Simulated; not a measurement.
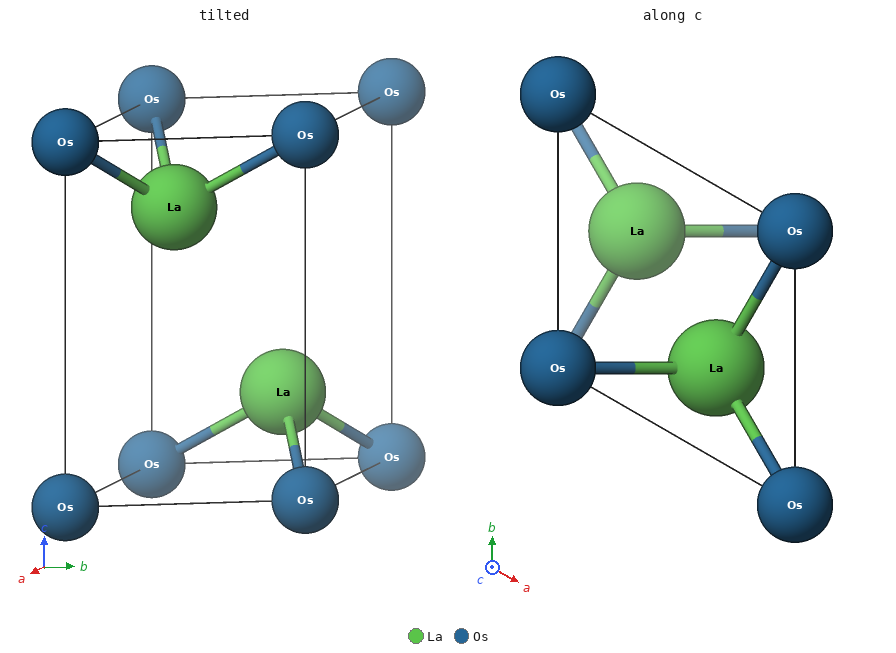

The figure gives a ball-and-stick picture of the atoms, viewed slightly off an axis and along the c axis. Thin lines show the conventional unit cell, with boundary atoms drawn in all their periodic places.

La₂Os, space group P-3m1 (No. 164), a = 4.256 Å, b = 4.256 Å, c = 6.515 Å, α = 90.00°, β = 90.00°, γ = 120.00°. It goes back to a structure type filled with these elements by a generator (whether the compound takes this form wasn't checked). Earlier steps of the study may have refined or changed the cell and positions. An electronic-structure calculation with the program was run on it.

This one geometry was computed with an electronic-structure code (DFT, plane waves, PAW) at three levels of theory: PBE, LDA and r2SCAN.

Question: Which level gives the highest pressure at this volume, and what does that say about its equilibrium volume?

Answer: Highest: PBE (0.0 GPa), which points to the largest equilibrium volume. Lowest, with the smallest volume: LDA (-4.3 GPa). Levels within 0.5 GPa of each other can't be told apart.

Question: How does the band gap change with the level of theory?

Answer: All levels give a metal.

Question: Collect the results in a table.

Answer:
| level | cutoff (eV) | k-mesh of the run's cell | gap (eV) | pressure (GPa) |
| --- | --- | --- | --- | --- |
| PBE | 420 | 12×12×8 | metal | 0.0 |
| LDA | 420 | 12×12×8 | metal | -4.3 |
| r2SCAN | 500 | 12×12×8 | metal | -0.7 |

Gaps are taken on the k-mesh, the band path or extra points of each run.

Wall time of the runs with 3 atoms in the input: LDA single point, 42 s; PBE single point, 44 s; r2SCAN single point, 64 s. They ran on one thread of Intel Xeon 6975P-C (Granite Rapids). Launch command: `dft run input.yaml --threads 1 --pin off --max-ram 3072MiB --backend cpu --events-out ev --progress --plain --runs-dir out`. Each time covers all that its run computed. The hosts were shared with other jobs. The program was a development build.
